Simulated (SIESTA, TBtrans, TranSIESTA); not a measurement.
# Green-function transport: Ca(111) with the stacking steps -, part 3 of 4

A study of how the conductance of Ca(111) with the stacking steps - changes with the level of theory. The current runs along the third cell vector; the first and last atoms are layers of the leads.

SIESTA 5.4.2, TranSIESTA 5.4.2 and TBtrans 5.4.2; PBE, numerical atomic orbitals (DZP), PseudoDojo norm-conserving files converted to PSML; other levels are named step by step (the session's first sound run).

So far, transmission at the Fermi level: step 4 (transmission at zero bias, case PBE, DZP) 1.15; step 8 (T(E) at 0 V, case basis TZP, energy shift 0.002 Ry) 1.16.

## 10. Transmission at zero bias, case basis TZP

This step: PBE, numerical atomic orbitals (TZP), PseudoDojo norm-conserving files converted to PSML; open system by non-equilibrium Green functions (TBtrans 5.4.2).

Input file TBT.fdf:

```
TS.Voltage 0 eV
%block TBT.k
  14 0 0 0.0
  0 14 0 0.0
  0 0 1 0.0
%endblock TBT.k
%block TBT.Contour.line
  from -1.02 eV to 1.02 eV
  delta 0.04 eV
  method mid-rule
%endblock TBT.Contour.line
TBT.T.Bulk true
TBT.DOS.Gf true
TBT.T.Eig 0
TBT.Elecs.Eta 0.0001 eV
%include DEV.fdf
```

Started as:

```sh
> OMP_NUM_THREADS=1 mpirun -n 4 tbtrans TBT.fdf > tzp.tbt0.out
```

Output:

```text
[set-up: chosen lines alone; mixer, timer, moment and ruler lines and repeats of a warning are left out throughout]
                           *  WELCOME TO TBtrans  *
reinit: Reading from file TBT.fdf
reinit: System Label: DEV
tbt: Number of transport k-points = 100
tbt: Electronic temperature (reference)             =  300.0000 K
tbt: No applied bias
tbt:           >> Electrodes <<
tbt: >> Left
tbt:   Chemical shift                               =    0.000000 eV
tbt:   Electronic temperature                       =  300.000000 K
[...]
tbt:   Electronic temperature                       =  300.000000 K
tbt:   Electrode self-energy imaginary Eta          =  0.1000E-03 eV
ts:              >> TBtrans contour <<
 Left principal cell is perfect!
 Right principal cell is perfect!
Region (8): [A]-device
  [ 4 -- 11 ]
  [ 1 -- 3 ]
  [ 4 -- 5 ]
  [ 12 -- 14 ]
  [ 10 -- 11 ]
Region (5): [TRI] device region
tbt: [memory] sum of electrode and sparse: 1.206 MB
tbt: Estimated file size of DEV.TBT.nc: 2.789 MB
[...]
Currents (ensure entire Fermi function window):
Left -> Right, V [V] / I [A]:  0.00000     V /  0.00000     A
Left -> Right, V [V] / P [W]:  0.00000     V /  0.00000     W
```

The job ended after 6.2 s (4 MPI ranks of Arm Neoverse V2, shared host; peak memory 0.19 GiB).

One spin. Table of transmission by energy, zero at the Fermi level:

```
energy (eV)  transmission
     -1.000         0.992
     -0.920         0.981
     -0.800          1.08
     -0.720          1.04
     -0.600          1.10
     -0.520          1.07
     -0.400          1.09
     -0.320          1.10
     -0.280          1.13
     -0.200          1.08
     -0.120          1.14
      0.000          1.16
      0.040          1.22
      0.120          1.14
      0.200          1.06
      0.320          1.01
      0.400         0.942
      0.480         0.987
      0.600          1.04
      0.720          1.18
      0.800          1.20
      0.880          1.23
      0.920          1.25
      1.000          1.24
```

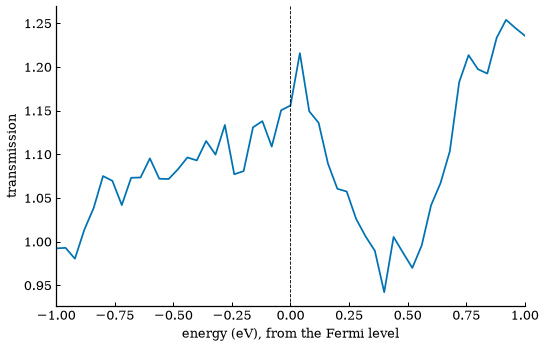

Transmission, plotted against energy.

The conductance is 1.16 G0, 0.97 % over that of the case PBE, DZP. Per area that is a resistance of 0.00146 Ω µm², or 0.0534 fΩ m² once the contact resistance of the lead's 1.207 channels (thermal mean) is taken off.

## 11. The junction at zero bias, case basis SZP

This step: PBE, numerical atomic orbitals (SZP), PseudoDojo norm-conserving files converted to PSML; open system by non-equilibrium Green functions (TranSIESTA 5.4.2).

Changed here: basis SZP. A smaller basis is cheaper as a rule and a larger one more complete; the conductance shows what that is worth. The electrode was run again at this level first.

Input file DEV.fdf:

```
SystemLabel DEV
NumberOfAtoms 14
NumberOfSpecies 1
%block ChemicalSpeciesLabel
  1 20 Ca
%endblock ChemicalSpeciesLabel
LatticeConstant 1.0 Ang
%block LatticeVectors
  3.903229 0.000000 0.000000
  1.951615 3.380296 0.000000
  0.000000 0.000000 44.617629
%endblock LatticeVectors
AtomicCoordinatesFormat Ang
%block AtomicCoordinatesAndAtomicSpecies
  0.000000 0.000000 1.593487 1
  1.951615 1.126765 4.780460 1
  3.903229 2.253531 7.967434 1
  0.000000 0.000000 11.154407 1
  1.951615 1.126765 14.341381 1
  3.903229 2.253531 17.528354 1
  1.951615 1.126765 20.715328 1
  3.903229 2.253531 23.902301 1
  0.000000 0.000000 27.089275 1
  1.951615 1.126765 30.276248 1
  3.903229 2.253531 33.463222 1
  0.000000 0.000000 36.650195 1
  1.951615 1.126765 39.837169 1
  3.903229 2.253531 43.024142 1
%endblock AtomicCoordinatesAndAtomicSpecies
XC.Functional GGA
XC.Authors PBE
PAO.BasisSize SZP
PAO.EnergyShift 0.01 Ry
PAO.SplitNorm 0.15
Mesh.Cutoff 300 Ry
ElectronicTemperature 300 K
Spin non-polarized
MaxSCFIterations 200
SCF.MustConverge true
SCF.DM.Tolerance 0.002
SCF.H.Tolerance 0.03 eV
TS.SCF.DM.Tolerance 0.0001
TS.SCF.H.Tolerance 2.205e-04 Ry
SCF.Mixer.Method Pulay
SCF.Mixer.Weight 0.05
SCF.Mixer.History 10
WriteMullikenPop 1
%block kgrid.MonkhorstPack
  8 0 0 0.0
  0 8 0 0.0
  0 0 2 0.0
%endblock kgrid.MonkhorstPack
%block TS.Elecs
  Left
  Right
%endblock TS.Elecs
%block TS.Elec.Left
  HS ELEC.TSHS
  DM-init bulk
  chemical-potential Left
  semi-inf-direction -A3
  electrode-position 1
  bulk true
  Eta 0.0001 eV
  Out-of-core true
  tbt.Out-of-core false
%endblock TS.Elec.Left
%block TS.Elec.Right
  HS ELEC.TSHS
  DM-init bulk
  chemical-potential Right
  semi-inf-direction +A3
  electrode-position end -1
  bulk true
  Eta 0.0001 eV
  Out-of-core true
  tbt.Out-of-core false
%endblock TS.Elec.Right
%block TS.ChemPots
  Left
  Right
%endblock TS.ChemPots
%block TS.ChemPot.Left
  mu V/2
  contour.eq
    begin
      C-Left
      T-Left
    end
%endblock TS.ChemPot.Left
%block TS.Contour.C-Left
  part circle
  from -70.0 eV + V/2 to -10 kT + V/2
  points 40
  method g-legendre
%endblock TS.Contour.C-Left
%block TS.Contour.T-Left
  part tail
  from prev to inf
  points 10
  method g-fermi
%endblock TS.Contour.T-Left
%block TS.ChemPot.Right
  mu -V/2
  contour.eq
    begin
      C-Right
      T-Right
    end
%endblock TS.ChemPot.Right
%block TS.Contour.C-Right
  part circle
  from -70.0 eV - V/2 to -10 kT - V/2
  points 40
  method g-legendre
%endblock TS.Contour.C-Right
%block TS.Contour.T-Right
  part tail
  from prev to inf
  points 10
  method g-fermi
%endblock TS.Contour.T-Right
TS.Elecs.Neglect.Principal true
TS.Contours.Eq.Pole 2.5 eV
%block TS.Contours.nEq
  neq
%endblock TS.Contours.nEq
%block TS.Contour.nEq.neq
  part line
  from -|V|/2 - 5 kT to |V|/2 + 5 kT
  delta 0.02 eV
  method mid-rule
%endblock TS.Contour.nEq.neq
Diag.ParallelOverK true
SaveElectrostaticPotential true
DM.UseSaveDM true
SolutionMethod transiesta
TS.Voltage 0 eV
TS.SCF.dQ.Converge false
TS.Contours.nEq.Eta 0.005 eV
```

Started as:

```sh
> OMP_NUM_THREADS=1 mpirun -n 4 siesta DEV.fdf > szp.scf0.out
```

Output:

```text
[...]
initatomlists: Number of atoms, orbitals, and projectors:     14   112   252
siesta: k-grid: Number of k-points = 77
ts: Voltage                                         =    0.0000 Volts
Attempting to read DM, EDM from TSDE file... Failed...
Attempting to read DM from file... Failed...
InitMesh: MESH = 36 x 36 x 480 = 622080
[...]
iscf     Eharris(eV)        E_KS(eV)     FreeEng(eV)     dDmax    Ef(eV) dHmax(eV)
[...]
ts-scf:   10   -17393.962937   -17393.960102   -17393.960102  0.000047 -3.390526  0.005440
[...]
ts-scf:   12   -17393.967210   -17393.959555   -17393.959555  0.000111 -3.390526  0.000592
ts-q:    79.654    29.652     0.347    29.652     0.347 -0.124E-02
ts-scf:   13   -17393.959424   -17393.959493   -17393.959493  0.000003 -3.390526  0.000499
[...]
SCF Convergence by DM+H criterion
max |DM_out - DM_in|         :     0.0000025852
max |H_out - H_in|      (eV) :     0.0004993413
     Q(TS) - Q(dev)          :    -0.0012446909
SCF cycle converged after 13 iterations
Total charge                  [Q]  :    139.99876
Excess charge                [dQ]  : -1.24469E-03
siesta:         Total =  -14728.499714
siesta:         Fermi =      -3.390526
Job completed
```

It took 15 s on 4 MPI ranks; peak memory 0.81 GiB.

The open region is not held to a fixed charge; it ends 0.0012 electron under neutrality, which is small.

## 12. T(E) at 0 V, case basis SZP

This step: PBE, numerical atomic orbitals (SZP), PseudoDojo norm-conserving files converted to PSML; open system by non-equilibrium Green functions (TBtrans 5.4.2).

TBT.fdf is that of step 10.

Started as:

```sh
> OMP_NUM_THREADS=1 mpirun -n 4 tbtrans TBT.fdf > szp.tbt0.out
```

Output:

```text
[set-up: chosen lines alone; mixer, timer, moment and ruler lines and repeats of a warning are left out throughout]
                           *  WELCOME TO TBtrans  *
reinit: Reading from file TBT.fdf
reinit: System Label: DEV
tbt: Number of transport k-points = 100
tbt: Electronic temperature (reference)             =  300.0000 K
tbt: No applied bias
tbt:           >> Electrodes <<
tbt: >> Left
tbt:   Chemical shift                               =    0.000000 eV
tbt:   Electronic temperature                       =  300.000000 K
[...]
tbt:   Electronic temperature                       =  300.000000 K
tbt:   Electrode self-energy imaginary Eta          =  0.1000E-03 eV
ts:              >> TBtrans contour <<
 Left principal cell is perfect!
 Right principal cell is perfect!
Region (8): [A]-device
  [ 4 -- 11 ]
  [ 1 -- 3 ]
  [ 4 -- 5 ]
  [ 12 -- 14 ]
  [ 10 -- 11 ]
Region (5): [TRI] device region
tbt: [memory] sum of electrode and sparse: 714.875 kB
tbt: Estimated file size of DEV.TBT.nc: 2.244 MB
[...]
Currents (ensure entire Fermi function window):
Left -> Right, V [V] / I [A]:  0.00000     V /  0.00000     A
Left -> Right, V [V] / P [W]:  0.00000     V /  0.00000     W
```

Elapsed: 3.8 s, on 4 MPI ranks; peak memory 0.19 GiB.

One spin. Transmission against energy, zero at the Fermi level:

```
energy (eV)  transmission
     -1.000         0.994
     -0.840         0.945
     -0.680          1.05
     -0.560          1.05
     -0.520          1.02
     -0.400          1.01
     -0.240          1.03
     -0.080          1.05
     -0.040          1.08
      0.000          1.02
      0.040          1.07
      0.080          1.05
      0.240         0.952
      0.400         0.858
      0.520         0.883
      0.680         0.932
      0.840         0.997
      0.920          1.03
      1.000          1.02
```

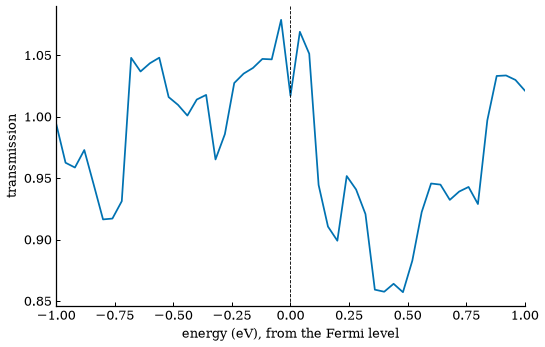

Transmission, plotted against energy.

The conductance is 1.05 G0, 9.2 % under that of the case PBE, DZP. Per area that is a resistance of 0.00163 Ω µm², or 0.170 fΩ m² once the contact resistance of the lead's 1.168 channels (thermal mean) is taken off.

## 13. Levels compared

This step: transmission of one junction over levels of basis, functional and code, with cost (SIESTA post-processed).

The levels are set side by side. They share one geometry, unless a row names other leads, so they differ by the settings that each row names.

Times from shared hosts; unsound rungs are left out. Ladder, by row:

```
                           level  program  T at E_F, sum over listed spins  conductance (G0)  r.m.s. of T(E) from the first row  core-minutes, all zero-bias steps
                        PBE, DZP  TBtrans                            1.146             1.152                                  0                               1.75
basis TZP, energy shift 0.002 Ry  TBtrans                            1.157             1.148                            0.06336                               3.44
                       basis TZP  TBtrans                            1.156             1.163                            0.03527                               1.97
                       basis SZP  TBtrans                            1.017             1.046                             0.1128                               1.38
```

1e-10 stands for smaller values and for energies where a level's lead has no channel. Table of transmission by energy, zero at the Fermi level:

```
energy (eV)  PBE, DZP  basis TZP, energy shift 0.002 Ry  basis TZP  basis SZP
     -1.000     0.994                             0.961      0.992      0.994
     -0.840      1.07                              1.05       1.04      0.945
     -0.800     0.954                              1.07       1.08      0.916
     -0.600      1.12                              1.07       1.10       1.04
     -0.400      1.09                              1.12       1.09       1.01
     -0.360      1.11                              1.12       1.12       1.02
     -0.200      1.08                              1.08       1.08       1.03
     -0.040      1.14                              1.11       1.15       1.08
      0.000      1.15                              1.16       1.16       1.02
      0.040      1.21                              1.16       1.22       1.07
      0.080      1.14                              1.22       1.15       1.05
      0.200      1.04                              1.16       1.06      0.899
      0.400     0.923                              1.05      0.942      0.858
      0.600     0.986                              1.04       1.04      0.946
      0.760      1.15                              1.29       1.21      0.943
      0.800      1.17                              1.28       1.20      0.929
      0.920      1.24                              1.19       1.25       1.03
      1.000      1.23                              1.26       1.24       1.02
```

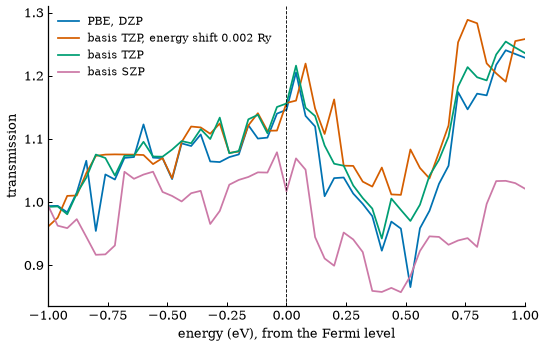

Transmission, plotted against energy.

## 14. The electrode run with other settings

This step: PBE, numerical atomic orbitals (DZP), PseudoDojo norm-conserving files converted to PSML; periodic bulk run (SIESTA 5.4.2).

System of this step: principal layer of the lead. The cell holds 3 atoms: 3 Ca. Its edges and angles: a = 3.903 Å, b = 3.903 Å, c = 9.561 Å, α = 90.0°, β = 90.0°, γ = 60.0°. The structure's axis is c.

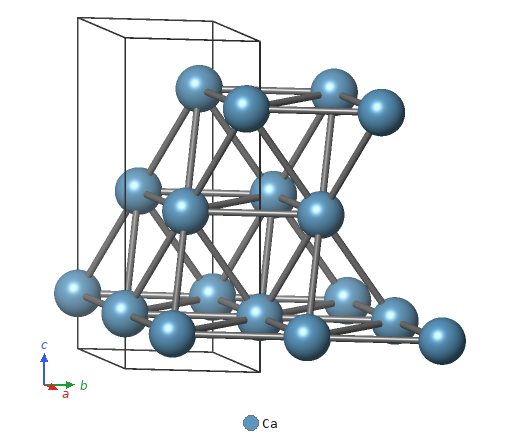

The cell of this step (calcium blue). 2×2×1 cells are drawn. Some periodic images of atoms are drawn too.

Input file ELEC.fdf:

```
SystemLabel ELEC
NumberOfAtoms 3
NumberOfSpecies 1
%block ChemicalSpeciesLabel
  1 20 Ca
%endblock ChemicalSpeciesLabel
LatticeConstant 1.0 Ang
%block LatticeVectors
  3.903229 0.000000 0.000000
  1.951615 3.380296 0.000000
  0.000000 0.000000 9.560920
%endblock LatticeVectors
AtomicCoordinatesFormat Ang
%block AtomicCoordinatesAndAtomicSpecies
  0.000000 0.000000 1.593487 1
  1.951615 1.126765 4.780460 1
  3.903229 2.253531 7.967434 1
%endblock AtomicCoordinatesAndAtomicSpecies
XC.Functional GGA
XC.Authors PBE
PAO.BasisSize DZP
PAO.EnergyShift 0.002 Ry
PAO.SplitNorm 0.15
Mesh.Cutoff 300 Ry
ElectronicTemperature 300 K
Spin non-polarized
MaxSCFIterations 200
SCF.MustConverge true
SCF.DM.Tolerance 0.0001
SCF.H.Tolerance 0.001 eV
SCF.Mixer.Method Pulay
SCF.Mixer.Weight 0.05
SCF.Mixer.History 10
WriteMullikenPop 1
%block kgrid.MonkhorstPack
  8 0 0 0.0
  0 8 0 0.0
  0 0 10 0.0
%endblock kgrid.MonkhorstPack
Diag.ParallelOverK true
TS.HS.Save true
TS.DE.Save true
```

Started as:

```sh
> OMP_NUM_THREADS=1 mpirun -n 4 siesta ELEC.fdf > dzp.v0.lead.out
```

Output:

```text
[set-up: chosen lines alone; mixer, timer, moment and ruler lines and repeats of a warning are left out throughout]
                           *  WELCOME TO SIESTA  *
reinit: Reading from file ELEC.fdf
reinit: System Label: ELEC
Semicore shell(s) with  8 electrons included in the valence for Ca
%block PAO.Basis                 # Define Basis set
# WARNING: This information might be incomplete!
Ca                    4                    # Species label, number of l-shells
 n=3   0   1                         # n, l, Nzeta
   3.662
   1.000
 n=4   0   2                         # n, l, Nzeta
  10.113      7.074
   1.000      1.000
 n=3   1   1                         # n, l, Nzeta
   4.240
   1.000
 n=4   1   1                         # n, l, Nzeta
  10.113
   1.000
%endblock PAO.Basis
siesta: System type = bulk
initatomlists: Number of atoms, orbitals, and projectors:      3    27    54
redata: Spin configuration                          = none
redata: Mesh Cutoff                                 =   300.0000 Ry
redata: Max. number of SCF Iter                     =      200
Total number of electrons:    30.000000
siesta: k-grid: Number of k-points = 360
Attempting to read DM from file... Failed...
InitMesh: MESH = 36 x 36 x 100 = 129600
InitMesh: Mesh cutoff (required, used) =   300.000   302.345 Ry
[...]
iscf     Eharris(eV)        E_KS(eV)     FreeEng(eV)     dDmax    Ef(eV) dHmax(eV)
   scf:    1    -3145.094521    -3157.387932    -3157.391235  2.396035 -3.719405  1.246160
   scf:    2    -3157.399650    -3157.393811    -3157.397134  0.024448 -3.723484  1.167922
   scf:    3    -3157.466966    -3157.434709    -3157.438325  0.322332 -3.783956  0.009043
   scf:    4    -3157.433942    -3157.434354    -3157.437994  0.024157 -3.793880  0.102834
   scf:    5    -3157.435031    -3157.434725    -3157.438338  0.024713 -3.790499  0.004973
   scf:    6    -3157.434725    -3157.434725    -3157.438338  0.000188 -3.790478  0.004263
mix: Pulay -- inversion failed, > SVD [rank/size] 2 / 5
   scf:    7    -3157.434728    -3157.434727    -3157.438339  0.001082 -3.790331  0.000040
   scf:    8    -3157.434727    -3157.434727    -3157.438339  0.000010 -3.790330  0.000018
SCF Convergence by DM+H criterion
max |DM_out - DM_in|         :     0.0000104228
max |H_out - H_in|      (eV) :     0.0000179871
SCF cycle converged after 8 iterations
[...]
siesta: E_KS(eV) =            -3157.4347
[...]
Max    0.000397    constrained
[...]
siesta: Final energy (eV):
siesta:  Band Struct. =    -829.137411
siesta:       Kinetic =    1059.968496
siesta:       Hartree =     790.752312
siesta:         Edftu =       0.000000
siesta:       Eso     =       0.000000
siesta:    Ext. field =       0.000000
siesta:         Exch. =    -551.748328
siesta:         Corr. =     -40.112958
siesta:     Bulk bias =       0.000000
siesta:   Exch.-corr. =    -591.861286
siesta:  Ion-electron =   -2913.313907
siesta:       Ion-ion =   -1502.980343
siesta:       Ekinion =       0.000000
siesta: D3 dispersion =       0.000000
siesta:         Total =   -3157.434727
siesta:         Fermi =      -3.790330
[...]
WARNING: BASIS_ENTHALPY and BASIS_HARRIS_ENTHALPY files are deprecated. They will be removed in future releases.
[...]
Mulliken Atomic Populations:
Atom #   charge [q] valence [e]  Species
     1     0.000010    9.999990  Ca
     2    -0.000019   10.000019  Ca
     3     0.000010    9.999990  Ca
--------------------
 Total    -0.000000
[...]
Job completed
Job completed
```

Wall time 3.4 s (4 MPI ranks); peak memory 0.71 GiB.

The run finished with changed settings (shift = 0.002); it serves as a test.

(Part 3 of 4 ends here.)

[Logs are printed without paths, hosts, clocks, repeated set-up lines and the standing remarks that a program may print on its own settings, such as how far it seeks lower states.]

[Hosts, paths, dates, database ids (printed as entryN), source tags and the programs' standing remarks are cut or masked in the printed files.]

[The hand estimate by Mott's formula is printed only where it lies within 25 % of the full integral.]
